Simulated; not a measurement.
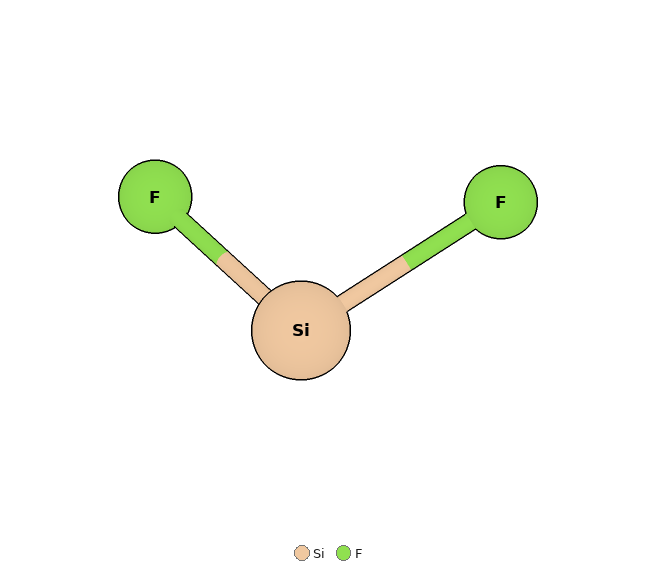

Sticks follow a distance rule. Harmonic vibrations computed with RKS PBE0-D4/def2-TZVP at a stationary point of the same level.

> Is this a minimum or a saddle point?

A minimum: no imaginary frequency, and the lowest mode lies at 340 cm⁻¹.

> List the wavenumbers.

3 modes: 340, 856, 871 cm⁻¹.

Cost: the PBE0-D4/def2-TZVP vibrational analysis behind this (3 atoms in its input) took 3.3 s of wall time on 2 threads of Intel Xeon 6975P-C. The host was shared, so the time is rough. The program was a development build.
